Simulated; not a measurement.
**Run report: Si2H3ClOF2, geometry relaxation (part 2 of 2)**

The same run, continued: Si2H3ClOF2; RKS PBE0-D4/def2-TZVP.

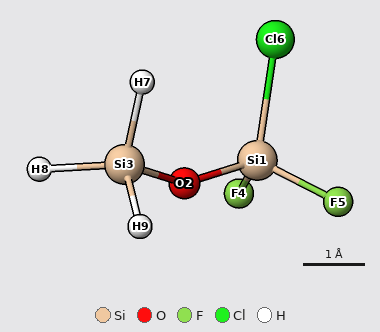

Fig. 1: The geometry at step 26 of the log (ball-and-stick view, seen at a tilt; atoms are numbered from 1 in the order of the input).

### Trajectory as extended XYZ, continued
```
9
Properties=species:S:1:pos:R:3:forces:R:3 step=8 energy=-35801.63950
Si   -1.5916    0.3606    0.1481   -0.0165   0.0049  -0.0043
O    -0.2819    0.3366   -0.7536   -0.0167  -0.0168  -0.0243
Si    0.5888    0.8087   -2.0709    0.0226   0.0102   0.0086
F    -1.6997   -0.9873    0.9493    0.0055   0.0184  -0.0103
F    -2.8828    0.4804   -0.7477    0.0325  -0.0052   0.0222
Cl   -1.5710    1.8945    1.4537   -0.0030  -0.0077  -0.0091
H     0.5013    2.2822   -2.2144   -0.0034  -0.0055   0.0025
H     1.9935    0.3962   -1.8484   -0.0150   0.0002   0.0033
H     0.0421    0.1462   -3.2790   -0.0060   0.0014   0.0112
9
Properties=species:S:1:pos:R:3:forces:R:3 step=10 energy=-35801.64095
Si   -1.6092    0.3489    0.1450   -0.0120  -0.0442  -0.0482
O    -0.3473    0.3048   -0.8222   -0.0249   0.0082  -0.0363
Si    0.5912    0.8158   -2.0780    0.0039  -0.0214   0.0413
F    -1.6536   -0.9693    1.0032    0.0050   0.0895  -0.0430
F    -2.9471    0.4097   -0.6881    0.0891   0.0032   0.0631
Cl   -1.5461    1.9386    1.3832   -0.0129  -0.0328  -0.0217
H     0.5542    2.2987   -2.1527   -0.0283  -0.0498  -0.0083
H     1.9756    0.3568   -1.8171   -0.0227   0.0002  -0.0021
H     0.0810    0.2140   -3.3362    0.0029   0.0471   0.0553
9
Properties=species:S:1:pos:R:3:forces:R:3 step=12 energy=-35801.64341
Si   -1.6101    0.3432    0.1376    0.0063  -0.0144  -0.0040
O    -0.3681    0.2705   -0.8508    0.0012   0.0084  -0.0084
Si    0.5922    0.8143   -2.0732    0.0005  -0.0027   0.0096
F    -1.6361   -0.9504    1.0290   -0.0043   0.0014   0.0035
F    -2.9605    0.3848   -0.6704   -0.0011  -0.0020  -0.0004
Cl   -1.5336    1.9600    1.3371    0.0075   0.0101  -0.0047
H     0.5554    2.2963   -2.1115   -0.0050  -0.0024   0.0109
H     1.9698    0.3402   -1.8094   -0.0062   0.0013  -0.0003
H     0.0897    0.2592   -3.3513    0.0012   0.0002  -0.0060
9
Properties=species:S:1:pos:R:3:forces:R:3 step=13 energy=-35801.64364
Si   -1.6103    0.3421    0.1368    0.0073  -0.0099  -0.0079
O    -0.3708    0.2654   -0.8547   -0.0029   0.0055  -0.0024
Si    0.5918    0.8143   -2.0728    0.0022  -0.0017   0.0075
F    -1.6343   -0.9478    1.0335   -0.0036  -0.0016   0.0048
F    -2.9625    0.3805   -0.6682   -0.0021  -0.0025  -0.0001
Cl   -1.5308    1.9639    1.3293    0.0075   0.0099  -0.0044
H     0.5558    2.2964   -2.1038   -0.0045  -0.0015   0.0097
H     1.9688    0.3381   -1.8091   -0.0053   0.0011  -0.0003
H     0.0909    0.2652   -3.3541    0.0012   0.0006  -0.0068
9
Properties=species:S:1:pos:R:3:forces:R:3 step=15 energy=-35801.64380
Si   -1.6097    0.3416    0.1365    0.0056  -0.0069  -0.0094
O    -0.3716    0.2607   -0.8564   -0.0028   0.0023  -0.0017
Si    0.5910    0.8137   -2.0726    0.0034  -0.0008   0.0070
F    -1.6343   -0.9457    1.0367   -0.0035  -0.0051   0.0067
F    -2.9629    0.3797   -0.6669   -0.0031  -0.0030   0.0000
Cl   -1.5264    1.9667    1.3242    0.0071   0.0119  -0.0024
H     0.5528    2.2958   -2.0995   -0.0034   0.0004   0.0084
H     1.9683    0.3385   -1.8095   -0.0043   0.0010  -0.0004
H     0.0913    0.2672   -3.3554    0.0010   0.0002  -0.0082
9
Properties=species:S:1:pos:R:3:forces:R:3 step=17 energy=-35801.63406 accepted=F
Si   -1.6384    0.3159    0.1137    0.0577  -0.1734  -0.0895
O    -0.4795    0.1943   -0.9797   -0.0260   0.2181   0.0018
Si    0.6025    0.8283   -2.0693   -0.2192  -0.0945   0.1661
F    -1.5401   -0.9034    1.1153   -0.0397   0.2958  -0.2365
F    -3.0576    0.2407   -0.5804    0.2943   0.0261   0.1688
Cl   -1.5145    2.0405    1.1667   -0.0271  -0.1668  -0.1111
H     0.6499    2.3168   -1.9463   -0.0424  -0.2115   0.0083
H     1.9344    0.2474   -1.7488   -0.1170   0.0505  -0.0918
H     0.1419    0.4376   -3.4343    0.1194   0.0557   0.1839
9
Properties=species:S:1:pos:R:3:forces:R:3 step=19 energy=-35801.64629
Si   -1.6107    0.3244    0.1223    0.0234  -0.0476  -0.0245
O    -0.4222    0.1585   -0.9255   -0.0267   0.0557  -0.0016
Si    0.5811    0.8097   -2.0647   -0.0595  -0.0202   0.0307
F    -1.5961   -0.8927    1.1191   -0.0027   0.0755  -0.0559
F    -3.0023    0.3099   -0.6159    0.0581   0.0007   0.0430
Cl   -1.4591    2.0400    1.1739   -0.0071  -0.0422  -0.0266
H     0.5456    2.2914   -1.9649    0.0033  -0.0482  -0.0006
H     1.9479    0.3037   -1.8035   -0.0035   0.0086  -0.0041
H     0.1145    0.3732   -3.4038    0.0147   0.0177   0.0396
9
Properties=species:S:1:pos:R:3:forces:R:3 step=21 energy=-35801.64756
Si   -1.6145    0.3225    0.1182   -0.0116   0.0174  -0.0003
O    -0.4450    0.1654   -0.9476   -0.0057  -0.0085   0.0083
Si    0.5816    0.8104   -2.0632    0.0139   0.0083  -0.0161
F    -1.5684   -0.8831    1.1241    0.0002  -0.0049   0.0035
F    -3.0163    0.2849   -0.5955   -0.0041  -0.0083   0.0069
Cl   -1.4696    2.0478    1.1516    0.0017  -0.0036  -0.0011
H     0.5699    2.2887   -1.9449    0.0037  -0.0033   0.0009
H     1.9384    0.2812   -1.7954   -0.0039   0.0009  -0.0017
H     0.1225    0.4001   -3.4104    0.0058   0.0020  -0.0006
9
Properties=species:S:1:pos:R:3:forces:R:3 step=22 energy=-35801.64826
Si   -1.6246    0.3202    0.1140   -0.0306   0.0167   0.0012
O    -0.4815    0.1768   -0.9814   -0.0027  -0.0037  -0.0002
Si    0.5839    0.8150   -2.0637    0.0467  -0.0070  -0.0163
F    -1.5309   -0.8746    1.1304   -0.0007   0.0047  -0.0120
F    -3.0432    0.2481   -0.5642    0.0266  -0.0042   0.0222
Cl   -1.4852    2.0567    1.1305   -0.0017  -0.0121  -0.0107
H     0.6088    2.2913   -1.9217   -0.0094  -0.0098   0.0018
H     1.9238    0.2496   -1.7792   -0.0220   0.0064   0.0027
H     0.1475    0.4349   -3.4276   -0.0061   0.0089   0.0113
9
Properties=species:S:1:pos:R:3:forces:R:3 step=24 energy=-35801.64825 accepted=F
Si   -1.6265    0.3205    0.1128   -0.0194  -0.0620  -0.0501
O    -0.4834    0.1778   -0.9838   -0.0086   0.0090   0.0107
Si    0.5857    0.8169   -2.0619    0.0336  -0.0090  -0.0094
F    -1.5313   -0.8781    1.1251   -0.0031   0.0174  -0.0089
F    -3.0444    0.2460   -0.5670    0.0259   0.0041   0.0277
Cl   -1.4888    2.0525    1.1311    0.0012   0.0344   0.0170
H     0.6115    2.2928   -1.9166   -0.0074  -0.0077   0.0013
H     1.9241    0.2493   -1.7752   -0.0176   0.0054   0.0024
H     0.1518    0.4403   -3.4275   -0.0046   0.0084   0.0091
9
Properties=species:S:1:pos:R:3:forces:R:3 step=26 energy=-35801.64869
Si   -1.6298    0.3177    0.1071   -0.0001  -0.0080  -0.0008
O    -0.4987    0.1767   -1.0012    0.0009   0.0056  -0.0025
Si    0.5884    0.8181   -2.0605   -0.0032   0.0018   0.0020
F    -1.5167   -0.8740    1.1251    0.0010   0.0020   0.0026
F    -3.0550    0.2321   -0.5532   -0.0036   0.0002   0.0012
Cl   -1.4916    2.0577    1.1163    0.0026  -0.0004  -0.0046
H     0.6205    2.2918   -1.8987    0.0018  -0.0023   0.0002
H     1.9181    0.2378   -1.7645   -0.0008  -0.0008   0.0008
H     0.1633    0.4603   -3.4334    0.0015   0.0020   0.0009
9
Properties=species:S:1:pos:R:3:forces:R:3 step=28 energy=-35801.64870
Si   -1.6352    0.3103    0.0995    0.0066   0.0179   0.0053
O    -0.4995    0.1763   -1.0046    0.0025  -0.0128  -0.0147
Si    0.5933    0.8246   -2.0539   -0.0068  -0.0020   0.0092
F    -1.5259   -0.8846    1.1140   -0.0007  -0.0026  -0.0005
F    -3.0583    0.2292   -0.5654   -0.0025  -0.0059   0.0008
Cl   -1.4963    2.0475    1.1136   -0.0050   0.0015   0.0042
H     0.6250    2.2966   -1.8797    0.0035   0.0025  -0.0025
H     1.9209    0.2410   -1.7553    0.0010  -0.0012   0.0001
H     0.1747    0.4771   -3.4313    0.0013   0.0026  -0.0020
9
Properties=species:S:1:pos:R:3:forces:R:3 step=30 energy=-35801.64929
Si   -1.6465    0.3059    0.0865   -0.0062  -0.0314  -0.0002
O    -0.5490    0.1790   -1.0575    0.0165   0.0283  -0.0244
Si    0.5972    0.8304   -2.0493   -0.0330  -0.0175   0.0277
F    -1.4785   -0.8737    1.1126   -0.0014   0.0225  -0.0161
F    -3.0903    0.1838   -0.5268    0.0286   0.0030   0.0053
Cl   -1.5105    2.0580    1.0751   -0.0001   0.0019  -0.0006
H     0.6622    2.2959   -1.8292   -0.0034  -0.0109  -0.0024
H     1.9000    0.2045   -1.7248   -0.0079   0.0001  -0.0063
H     0.2140    0.5344   -3.4496    0.0070   0.0041   0.0170
9
Properties=species:S:1:pos:R:3:forces:R:3 step=31 energy=-35801.64951
Si   -1.6486    0.3054    0.0846   -0.0002   0.0017   0.0005
O    -0.5590    0.1866   -1.0670   -0.0012   0.0000  -0.0022
Si    0.5975    0.8314   -2.0478    0.0006  -0.0002  -0.0004
F    -1.4665   -0.8716    1.1101    0.0005  -0.0009   0.0008
F    -3.0938    0.1743   -0.5211    0.0005  -0.0020   0.0002
Cl   -1.5175    2.0588    1.0717   -0.0002   0.0010  -0.0002
H     0.6712    2.2950   -1.8226    0.0011   0.0005   0.0004
H     1.8938    0.1945   -1.7201   -0.0014  -0.0009   0.0002
H     0.2215    0.5436   -3.4508    0.0004   0.0008   0.0007
9
Properties=species:S:1:pos:R:3:forces:R:3 step=33 energy=-35801.64020 accepted=F
Si   -1.6846    0.2955    0.0483   -0.0277  -0.1970  -0.0815
O    -0.7068    0.2627   -1.2149    0.0230   0.0549   0.1179
Si    0.6091    0.8502   -2.0314   -0.0183  -0.0299   0.0553
F    -1.3000   -0.8390    1.0826   -0.1067   0.2677  -0.2834
F    -3.1661    0.0197   -0.4281    0.3409   0.0396   0.1293
Cl   -1.6141    2.0785    0.9915   -0.0233  -0.0574  -0.0061
H     0.8203    2.2859   -1.6856   -0.0538  -0.1589  -0.0154
H     1.8095    0.0549   -1.6386   -0.1682   0.0890  -0.0679
H     0.3315    0.7096   -3.4868    0.0339  -0.0080   0.1518
9
Properties=species:S:1:pos:R:3:forces:R:3 step=35 energy=-35801.64939 accepted=F
Si   -1.6723    0.2958    0.0590    0.0016  -0.0326  -0.0344
O    -0.6403    0.2303   -1.1510   -0.0043   0.0059   0.0346
Si    0.6086    0.8471   -2.0335    0.0111   0.0004   0.0070
F    -1.3823   -0.8637    1.0837   -0.0210   0.0590  -0.0655
F    -3.1355    0.0877   -0.4817    0.0680   0.0010   0.0407
Cl   -1.5786    2.0599    1.0321   -0.0077  -0.0127  -0.0005
H     0.7572    2.2941   -1.7352   -0.0102  -0.0395  -0.0005
H     1.8499    0.1198   -1.6687   -0.0461   0.0204  -0.0159
H     0.2920    0.6470   -3.4676    0.0086  -0.0019   0.0345
9
Properties=species:S:1:pos:R:3:forces:R:3 step=37 energy=-35801.64982
Si   -1.6599    0.3018    0.0715   -0.0058  -0.0123  -0.0053
O    -0.6045    0.2055   -1.1141   -0.0018   0.0060   0.0061
Si    0.6020    0.8380   -2.0416    0.0025  -0.0018   0.0052
F    -1.4156   -0.8605    1.1022   -0.0034   0.0145  -0.0156
F    -3.1172    0.1240   -0.4922    0.0187   0.0004   0.0100
Cl   -1.5484    2.0662    1.0417   -0.0013  -0.0022  -0.0017
H     0.7179    2.2920   -1.7722   -0.0025  -0.0093  -0.0016
H     1.8680    0.1499   -1.6962   -0.0086   0.0031  -0.0045
H     0.2562    0.6012   -3.4621    0.0021   0.0016   0.0073
9
Properties=species:S:1:pos:R:3:forces:R:3 step=38 energy=-35801.64987
Si   -1.6618    0.3007    0.0684   -0.0039  -0.0012  -0.0011
O    -0.6090    0.2082   -1.1194    0.0037   0.0027   0.0018
Si    0.6039    0.8398   -2.0387   -0.0021  -0.0031  -0.0065
F    -1.4102   -0.8595    1.0989    0.0005  -0.0002  -0.0001
F    -3.1189    0.1158   -0.4920   -0.0004  -0.0010   0.0015
Cl   -1.5565    2.0661    1.0371    0.0000   0.0011   0.0001
H     0.7250    2.2912   -1.7609    0.0029  -0.0013   0.0027
H     1.8648    0.1423   -1.6952   -0.0005   0.0026   0.0019
H     0.2614    0.6135   -3.4612   -0.0002   0.0004  -0.0004
9
Properties=species:S:1:pos:R:3:forces:R:3 step=40 energy=-35801.64994
Si   -1.6682    0.2989    0.0600   -0.0008   0.0016   0.0004
O    -0.6317    0.2208   -1.1432    0.0026   0.0019   0.0006
Si    0.6070    0.8432   -2.0341    0.0030   0.0015  -0.0007
F    -1.3800   -0.8496    1.0943    0.0004  -0.0004   0.0010
F    -3.1286    0.0818   -0.4791   -0.0011  -0.0003  -0.0003
Cl   -1.5830    2.0719    1.0170   -0.0011  -0.0017  -0.0001
H     0.7576    2.2853   -1.7240   -0.0014  -0.0013  -0.0011
H     1.8486    0.1127   -1.6888   -0.0020  -0.0017  -0.0016
H     0.2770    0.6531   -3.4649    0.0005   0.0003   0.0018
9
Properties=species:S:1:pos:R:3:forces:R:3 step=42 energy=-35801.64996
Si   -1.6703    0.2987    0.0571   -0.0021  -0.0032   0.0008
O    -0.6378    0.2255   -1.1499    0.0022   0.0043   0.0027
Si    0.6090    0.8443   -2.0319   -0.0027  -0.0010  -0.0033
F    -1.3685   -0.8435    1.0947    0.0002   0.0004   0.0000
F    -3.1306    0.0665   -0.4762    0.0009   0.0003  -0.0009
Cl   -1.5978    2.0753    1.0081    0.0000   0.0002  -0.0006
H     0.7723    2.2820   -1.7081    0.0013  -0.0005   0.0014
H     1.8424    0.0977   -1.6917   -0.0001   0.0005  -0.0001
H     0.2800    0.6716   -3.4650    0.0003  -0.0007   0.0000
```

The run was set up as follows.

### Input
```yaml
crystal:
  periodic: [false, false, false]
  atoms:
    - {symbol: Si, position_ang: [-1.322201, 0.313925, 0.327488]}
    - {symbol: O, position_ang: [0.127871, 0.228136, -0.458133]}
    - {symbol: Si, position_ang: [0.475580, 0.770181, -1.992027]}
    - {symbol: F, position_ang: [-2.031207, -1.080169, 0.611580]}
    - {symbol: F, position_ang: [-2.217636, 0.718332, -0.963361]}
    - {symbol: Cl, position_ang: [-1.791262, 2.024201, 1.395320]}
    - {symbol: H, position_ang: [0.163496, 2.211582, -2.122805]}
    - {symbol: H, position_ang: [1.937787, 0.554088, -2.145304]}
    - {symbol: H, position_ang: [-0.243781, -0.022232, -3.015745]}
basis:
  gaussian: {orbitals: def2-TZVP}
hamiltonian: {xc: pbe0, dispersion: d4}
relax: {f_tol: 0.005, max_steps: 200}
```

Launch command:
```bash
dft run in.yaml --threads 4 --pin off --events-out ev --progress --plain --max-ram 66560MiB --backend cuda --devices 0, --max-vram 37GiB
```

### Results in brief

```tsv
quantity	value
outcome	converged
total energy	−35801.6500 eV
mean-field energy	−35801.4298 eV
dispersion energy	−0.2202 eV
SCF solution under orbital rotations	stable
largest force (length of the vector) at the end	0.006 eV/Å
dipole moment	1.94 D
hardware	4 CPU threads and a GPU, shared host
wall time	84 s (CPU time 2 min)
peak memory	0.92 GiB
```

Hardware used: one NVIDIA H100 GPU, with 4 threads of AMD EPYC 7R13. The machine and GPU were shared, and the program was a development build.
